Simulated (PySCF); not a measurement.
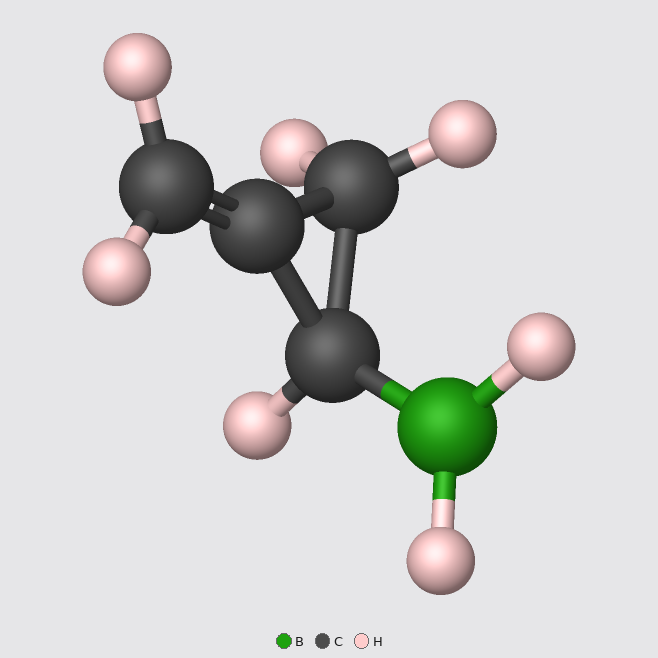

Source: calculation with PySCF.

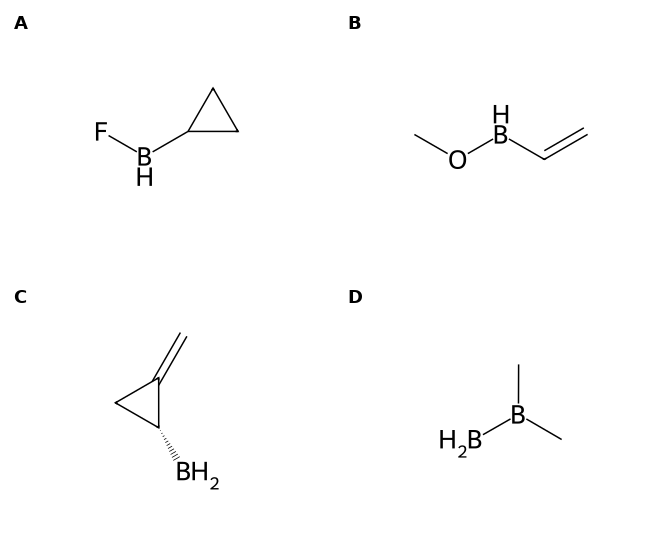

### The first picture shows one of the molecules drawn in the second. Which?

C, `B[C@@H]1CC1=C`.

Time and hardware: 4 timed runs behind this (inputs of 11 to 12 atoms) took 14 to 32 s of wall time each, on one thread of Arm Neoverse V1 or Arm Neoverse V2. The hosts were shared with other jobs.
